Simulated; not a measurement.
A series of calculations on SiNH₆SF

**1. Relaxation**

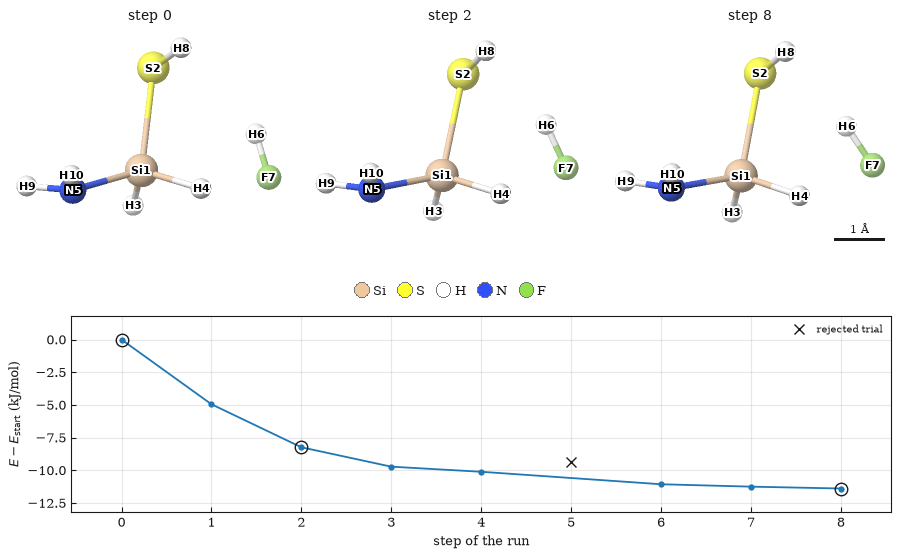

Frames of a relaxation of SiNH$_{6}$SF, marked on the history of the run. A ball-and-stick model, seen at a tilt.

The run was meant to prepare an end point of a later path (reaction) calculation, from a guessed geometry; whether the relaxed structure still is that end point isn't judged here.

Method: UKS PBE-D4/def2-SVP. (collinear spin; force threshold 0.03 eV/Å; at most 50 steps)

Question: What happens along the run?

Answer: The atom that moves furthest after the best rigid fit is H6 (0.30 Å). Largest moves by element: H 0.30 Å, F 0.26 Å, S 0.21 Å, Si 0.11 Å, N 0.05 Å. Near-neighbour distances that change, for instance: Si1–S2 2.176 → 2.223 Å, H6–F7 0.921 → 0.954 Å, Si1–N5 1.739 → 1.732 Å. After 7 accepted moves (8 points after the start) the energy has fallen by 11.4 kJ/mol. Largest force component: 1.2 eV/Å at the start, 0.03 eV/Å at the end. The line search rejected the trial step at point 5 of the run, counted from 0. The run took 13 s on 2 threads of INTEL(R) XEON(R) PLATINUM 8581C CPU @ 2.30GHz (Emerald Rapids), with other jobs on the host, peak memory 0.19 GiB. From step 0 to 2: H6 moves most (0.32 Å), energy −8.24 kJ/mol. From step 2 to 8: F7 moves most (0.14 Å), energy −3.15 kJ/mol.

Limits of the set-up: the start holds two separate molecules, 2.7 Å apart at their closest, whose relative position is a soft coordinate.

**2. Relaxation**

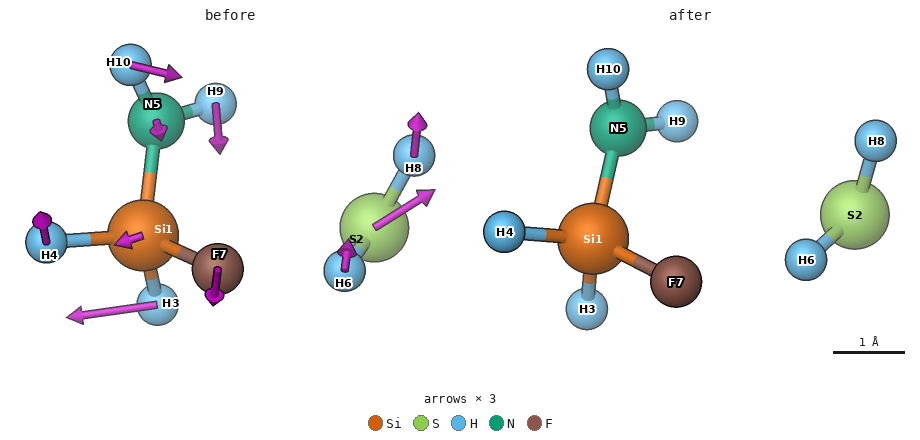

The structure of SiNH₆SF before (left) and after (right) a relaxation, at one scale. The purple arrows give the displacements, magnified 3 times.

A ball-and-stick model, seen at a tilt.

The run was meant to prepare an end point of a later path (reaction) calculation, from a guessed geometry; whether the relaxed structure still is that end point isn't judged here.

Level of theory: UKS PBE-D4/def2-SVP. Set-up: collinear spin; force threshold 0.03 eV/Å; at most 50 steps.

Q: What changed between the two?

A: After 9 accepted moves (10 points after the start) the energy has fallen by 3.57 kJ/mol. Largest force component: 0.21 eV/Å at the start, 0.016 eV/Å at the end. The line search rejected the trial step at point 2 of the run, counted from 0. The largest move after the best rigid fit is that of H3, 0.44 Å. By element the largest moves are H 0.44 Å, S 0.35 Å, F 0.26 Å, Si 0.15 Å, N 0.12 Å. Near-neighbour distances that change, for instance: Si1–F7 1.672 → 1.663 Å.

**3. Path**

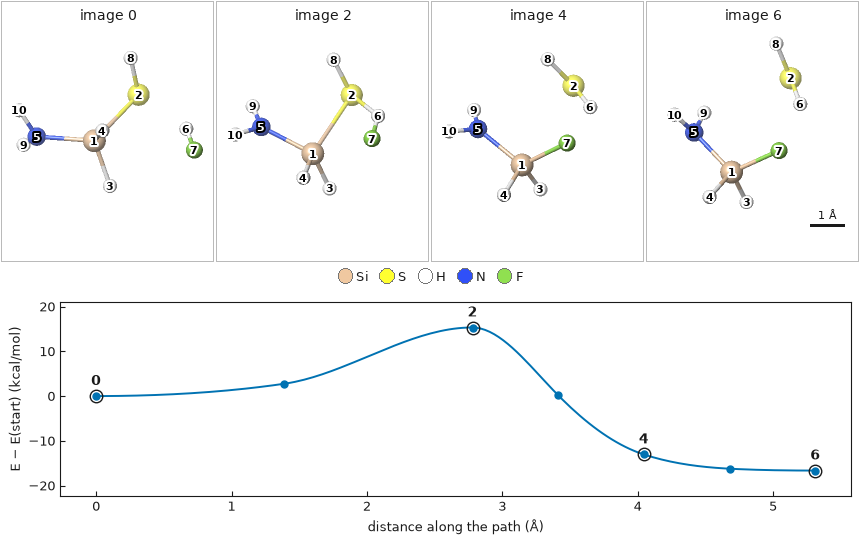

A search for the minimum-energy path of SiNH$_{6}$SF by the nudged elastic band. Images are numbered from 0 (start) to 6 (end). A ball-and-stick model, seen at a tilt.

Method: UKS PBE-D4/def2-SVP. Settings: 5 movable images; climbing image; force threshold 0.05 eV/Å; iteration limit 60; starting path through a guess of the saddle point.

Question: Read off the barrier and say what moves.

Answer: Breaking: H6–F7 (0.95 → 1.07 at the top → 2.18 Å), Si1–S2 (2.22 → 2.44 at the top → 3.87 Å). Forming: S2–H6 (2.16 → 1.75 at the top → 1.37 Å), Si1–F7 (3.08 → 2.06 at the top → 1.66 Å). Forward barrier 15.3 kcal/mol, backward barrier 32.0 kcal/mol, with image 2 at the top; the reaction energy is −16.6 kcal/mol. The band is converged.

The run took 3.3 min on 2 threads of INTEL(R) XEON(R) PLATINUM 8581C CPU @ 2.30GHz (Emerald Rapids) (shared host), peak memory 0.18 GiB.
